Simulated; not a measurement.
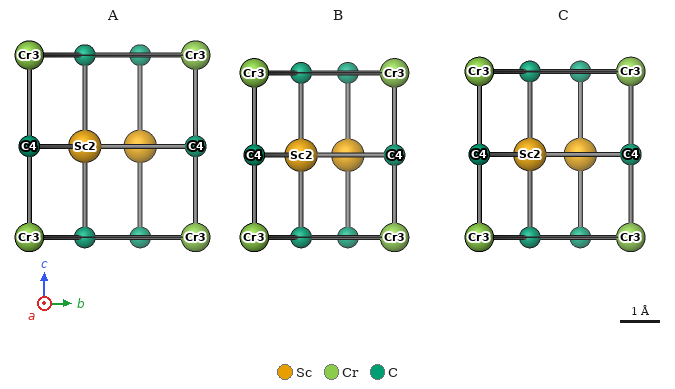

3 geometries from one relaxation of solid Sc$_{2}$CrC$_{3}$ (a generated structure, set up in P6/mmm) (coarse preliminary run), in shuffled order. The picture is a ball-and-stick view of the cell of the calculation, seen along the a axis.

The calculation used DFT PBE, scalar-relativistic, plane waves, PAW. Settings: plane-wave cutoff 420 eV; k-point mesh 6 × 6 × 4; occupations gaussian; smearing width 0.1 eV; collinear spin; cell and atoms relaxed; force threshold 0.04 eV/Å; at most 70 steps.

Q: Order the frames from highest to lowest energy.

A: A, C, B. They are steps 0, 2, 7, at +581 meV per atom, +101 meV per atom relative to the last. No atom moves by more than 0.005 Å relative to the cell. Cell: a = b 4.966 → 4.187 Å (−15.7 %), c 4.715 → 4.257 Å (−9.7 %). Volume −35.8 %. Some distances before and after: C–Sc 2.867 → 2.417 Å, C–Cr 2.867 → 2.417 Å, Sc–Sc 2.867 → 2.417 Å, C–Cr 2.357 → 2.128 Å. The space group stays P6/mmm (No. 191). The energy falls by 581 meV per atom in 6 accepted moves (7 points after the start). All forces vanish by symmetry, so only the cell relaxes. The pressure goes from −22.50 to −0.20 GPa. At 1 point the geometry stayed and the basis and grid were re-selected for the new cell (energy shift of 1.9 meV per atom at most each time). The program noted that the starting moments weren't kept. The run may lie on a higher electronic state than the lowest, so the end point isn't shown to be the ground-state structure. Cost: 3.7 min on 1 thread of AMD EPYC (Zen 3), on a shared host, peak memory 0.49 GiB.
